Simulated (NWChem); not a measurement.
Excited-state calculation of C2HNa (part 1 of 2)

C2HNa, SMILES C#[C][Na], computed with TDA (B3LYP)/6-31G*, RKS (NWChem 7.3.0).

The geometry comes from this level: PBE0-D4/def2-TZVP.

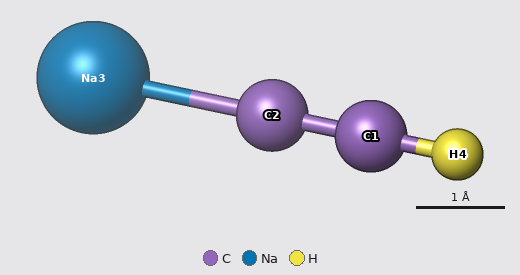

**Figure 1.** The structure as given in the input (ball-and-stick view, seen at a tilt; atoms are numbered from 1 in the order of the input). Sticks mark near contacts.

**Input**
```
start run
title "C2HNa excited"
memory 2200 mb

geometry units angstroms noautosym nocenter noautoz
 C       -0.068600       0.869500      -0.131400
 C        0.043900      -0.335200       0.040400
 Na       0.247400      -2.516600       0.351600
 H       -0.167300       1.921800      -0.281000
end

basis spherical bse
 * library 6-31G*
end

basis "cd basis" spherical
 * library "dgauss a2 dft coulomb fitting"
end

dft
 xc b3lyp
 grid fine
 convergence energy 1e-08
 iterations 100
 mulliken
 noprint "final vectors analysis"
end

tddft
 cis
 nroots 4
 notriplet
end

task tddft energy
```

Launched with:
```bash
nwchem run.nw > run.out
```

**Output**
```
Northwest Computational Chemistry Package (NWChem) 7.3.0
             --------------------------------------------------------

           Job information
           ---------------

    nwchem branch   = 7.3.0
    use scalapack   = T
    input           = run.nw
    prefix          = run.
    data base       = ./run.db
    status          = startup
    nproc           =        1

           Memory information
           ------------------

    heap     =     72089594 doubles =      550.0 Mbytes
    stack    =     72089599 doubles =      550.0 Mbytes
    global   =    144179200 doubles =     1100.0 Mbytes (distinct from heap & stack)
    total    =    288358393 doubles =     2200.0 Mbytes
    verify   = yes
    hardfail = no

           Directory information
           ---------------------

  0 permanent = .
  0 scratch   = .

                                NWChem Input Module
                                -------------------

                                   -------------

 Scaling coordinates for geometry "geometry" by  1.889725989
 (inverse scale =  0.529177249)

                             Geometry "geometry" -> ""
                             -------------------------

 Output coordinates in angstroms (scale by  1.889725989 to convert to a.u.)

  No.       Tag          Charge          X              Y              Z
 ---- ---------------- ---------- -------------- -------------- --------------
    1 C                    6.0000    -0.06860000     0.86950000    -0.13140000
    2 C                    6.0000     0.04390000    -0.33520000     0.04040000
    3 Na                  11.0000     0.24740000    -2.51660000     0.35160000
    4 H                    1.0000    -0.16730000     1.92180000    -0.28100000

      Atomic Mass
      -----------

      C                 12.000000
      Na                22.989800
      H                  1.007825

 Effective nuclear repulsion energy (a.u.)      47.1933875302

            Nuclear Dipole moment (a.u.)
            ----------------------------
        X                 Y               Z
 ---------------- ---------------- ----------------
     4.5464917559   -42.6227696724     5.7459008409

            XYZ format geometry
            -------------------
     4
 geometry
 C                    -0.06860000     0.86950000    -0.13140000
 C                     0.04390000    -0.33520000     0.04040000
 Na                    0.24740000    -2.51660000     0.35160000
 H                    -0.16730000     1.92180000    -0.28100000

 ==============================================================================
                                internuclear distances
 ------------------------------------------------------------------------------
       center one      |      center two      | atomic units |  angstroms
 ------------------------------------------------------------------------------
    2 C                |   1 C                |     2.30939  |     1.22208
    3 Na               |   2 C                |     4.18171  |     2.21286
    4 H                |   1 C                |     2.01719  |     1.06745
 ------------------------------------------------------------------------------
                         number of included internuclear distances:          3
 ==============================================================================

 ==============================================================================
                                 internuclear angles
 ------------------------------------------------------------------------------
        center 1       |       center 2       |       center 3       |  degrees
 ------------------------------------------------------------------------------
    2 C                |   1 C                |   4 H                |   179.97
    1 C                |   2 C                |   3 Na               |   179.99
 ------------------------------------------------------------------------------
                            number of included internuclear angles:          2
 ==============================================================================

 Summary of "ao basis" -> "" (spherical)
 ------------------------------------------------------------------------------
       Tag                 Description            Shells   Functions and Types
 ---------------- ------------------------------  ------  ---------------------
 *                           6-31G*                   on all atoms

 Summary of "cd basis" -> "" (spherical)
 ------------------------------------------------------------------------------
       Tag                 Description            Shells   Functions and Types
 ---------------- ------------------------------  ------  ---------------------
 *                dgauss a2 dft coulomb fitting       on all atoms

                                 NWChem DFT Module
                                 -----------------

                      Basis "ao basis" -> "ao basis" (spherical)
                      -----
  [basis functions not shown]

 Summary of "ao basis" -> "ao basis" (spherical)
 ------------------------------------------------------------------------------
       Tag                 Description            Shells   Functions and Types
 ---------------- ------------------------------  ------  ---------------------
 C                           6-31G*                  6       14   3s2p1d
 Na                          6-31G*                  8       18   4s3p1d
 H                           6-31G*                  2        2   2s

                      Basis "cd basis" -> "cd basis" (spherical)
                      -----
  [basis functions not shown]

 Summary of "cd basis" -> "cd basis" (spherical)
 ------------------------------------------------------------------------------
       Tag                 Description            Shells   Functions and Types
 ---------------- ------------------------------  ------  ---------------------
 C                dgauss a2 dft coulomb fitting     16       40   8s4p4d
 Na               dgauss a2 dft coulomb fitting     16       36   9s4p3d
 H                dgauss a2 dft coulomb fitting      6       12   4s1p1d

 Summary of "ao basis" -> "ao basis" (spherical)
 ------------------------------------------------------------------------------
       Tag                 Description            Shells   Functions and Types
 ---------------- ------------------------------  ------  ---------------------
 C                           6-31G*                  6       14   3s2p1d
 Na                          6-31G*                  8       18   4s3p1d
 H                           6-31G*                  2        2   2s

  Caching 1-el integrals
  itol2e modified to match energy
  convergence criterion.
  tol_rho modified to match energy
  convergence criterion.

            General Information
            -------------------
          SCF calculation type: DFT
          Wavefunction type:  closed shell.
          No. of atoms     :     4
          No. of electrons :    24
           Alpha electrons :    12
            Beta electrons :    12
          Charge           :     0
          Spin multiplicity:     1
          Use of symmetry is: off; symmetry adaption is: off
          Maximum number of iterations: 100
          AO basis - number of functions:    48
                     number of shells:    22
          A Charge density fitting basis will be used.
          CD basis - number of functions:   128
                     number of shells:    54
          Convergence on energy requested:  1.00D-08
          Convergence on density requested:  1.00D-05
          Convergence on gradient requested:  5.00D-04

              XC Information
              --------------
                         B3LYP Method XC Potential
                     Hartree-Fock (Exact) Exchange  0.200
                        Slater Exchange Functional  0.800 local
                    Becke 1988 Exchange Functional  0.720 non-local
              Lee-Yang-Parr Correlation Functional  0.810
                  VWN I RPA Correlation Functional  0.190 local

             Grid Information
             ----------------
          Grid used for XC integration:  fine
          Radial quadrature: Mura-Knowles
          Angular quadrature: Lebedev.
          Tag              B.-S. Rad. Rad. Pts. Rad. Cut. Ang. Pts.
          ---              ---------- --------- --------- ---------
          C                   0.70       70          12.0       590
          Na                  1.80      123          11.0       770
          H                   0.35       60          14.0       590
          Grid pruning is: on
          Number of quadrature shells:   323
          Spatial weights used:  Erf1

          Convergence Information
          -----------------------
          Convergence aids based upon iterative change in
          total energy or number of iterations.
          Levelshifting, if invoked, occurs when the
          HOMO/LUMO gap drops below (HL_TOL):  1.00D-02
          DIIS, if invoked, will attempt to extrapolate
          using up to (NFOCK): 10 stored Fock matrices.

                    Damping( 0%)  Levelshifting(0.5)       DIIS
                  --------------- ------------------- ---------------
          dE  on:    start            ASAP                start
          dE off:    2 iters        100 iters           100 iters

      Screening Tolerance Information
      -------------------------------
          Density screening/tol_rho:  1.00D-11
          AO Gaussian exp screening on grid/accAOfunc:  18
          CD Gaussian exp screening on grid/accCDfunc:  20
          XC Gaussian exp screening on grid/accXCfunc:  20
          Schwarz screening/accCoul:  1.00D-09

      Superposition of Atomic Density Guess
      -------------------------------------

 Sum of atomic energies:        -237.66013275

      Non-variational initial energy
      ------------------------------

 Total energy =    -238.298275
 1-e energy   =    -422.452635
 2-e energy   =     136.960972
 HOMO         =      -0.339133
 LUMO         =      -0.040589

   Time after variat. SCF:      0.1
```

The NWChem run behind this (4 atoms in its input) took 11 s (wall time) on one thread of AMD EPYC 9R45 (Zen 5). The host was shared with other jobs.
